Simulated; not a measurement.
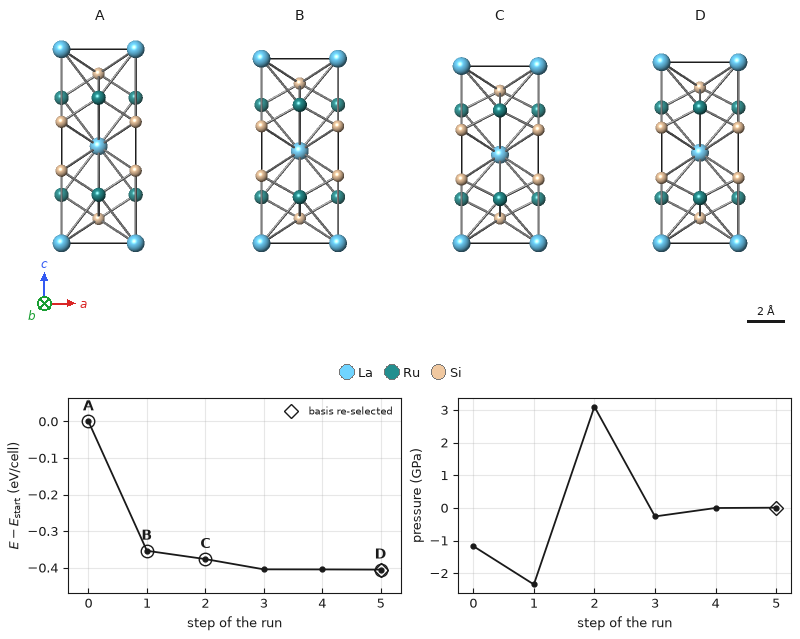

Frames of a relaxation of a crystal of LaSi₂Ru₂ (built on the ThCr2Si2 type) (coarse preliminary run), marked on the history of the run. A ball-and-stick model of the conventional cell (2 times the calculation's cell), seen along the b axis. Lengths and directions refer to the drawn axes.

Method: DFT PBE, scalar-relativistic, plane waves, PAW.

Input file:
```yaml
crystal:
  lattice:
    - [-2.044120876, 2.044120876, 5.3531680365]
    - [2.044120876, -2.044120876, 5.3531680365]
    - [2.044120876, 2.044120876, -5.3531680365]
  atoms:
    - { symbol: La, position: [0.0, 0.0, 0.0] }
    - { symbol: Ru, position: [0.75, 0.25, 0.5] }
    - { symbol: Ru, position: [0.25, 0.75, 0.5] }
    - { symbol: Si, position: [0.374, 0.374, 0.0] }
    - { symbol: Si, position: [0.626, 0.626, 0.0] }
basis:
  ecutwfc: 420
  ecutrho_ratio: 4
kpoints:
  mp_grid: { grid: [8, 8, 8] }
hamiltonian:
  xc: pbe
scf:
  occupations: { method: gaussian, width: 0.05 }
output:
  forces: true
  stress: true
  eigenvalues: true
relax:
  f_tol: 0.03
  max_steps: 60
  cell: { stress_tol: 0.3 }
```

Launched with:
```bash
dft run input.yaml --threads 4 --pin off --max-ram 8192MiB --backend cpu --events-out ev --progress --plain --runs-dir out
```

Q: Describe the path.

A: Over 4 accepted moves (5 points after the start) the energy falls by 0.405 eV per cell of the calculation. Largest force component: 1.2 eV/Å at the start, 0.015 eV/Å at the end. Pressure: −1.17 GPa at the start and 0.01 GPa at the end. At 1 point the geometry stayed and the basis and grid were re-selected for the new cell (energy shift of 0.5 meV per cell of the calculation at most each time). The largest moves relative to the cell, 0.13 Å, are those of Si4 and Si5. Si5 goes along +c. La and Ru stay in place. The drawn cell changes as follows: a = b 4.088 → 4.240 Å (+3.7 %), c 10.706 → 9.987 Å (−6.7 %); the volume changes by +0.3 %. Some distances before and after: La1–Si4 4.004 → 3.606 Å, La1–Si4 (another image) 3.190 → 3.304 Å, Ru2–Ru3 2.891 → 2.998 Å, La1–Ru2 3.368 → 3.276 Å. The space group stays I4/mmm (No. 139). From step 0 to 1: Si atoms move most (0.08 Å), volume +1.3 %, energy −0.354 eV per cell of the calculation. From step 1 to 2: Si atoms move most (0.05 Å), volume −3.0 %, energy −22.7 meV per cell of the calculation. From step 2 to 5: volume +2.1 %, energy −28.8 meV per cell of the calculation.

Run time: the PBE cell relaxation behind this (5 atoms in its input) needed 20 s on 4 threads of Arm Neoverse V1, with a peak memory of 0.52 GiB. The host was shared, and the program was a development build.
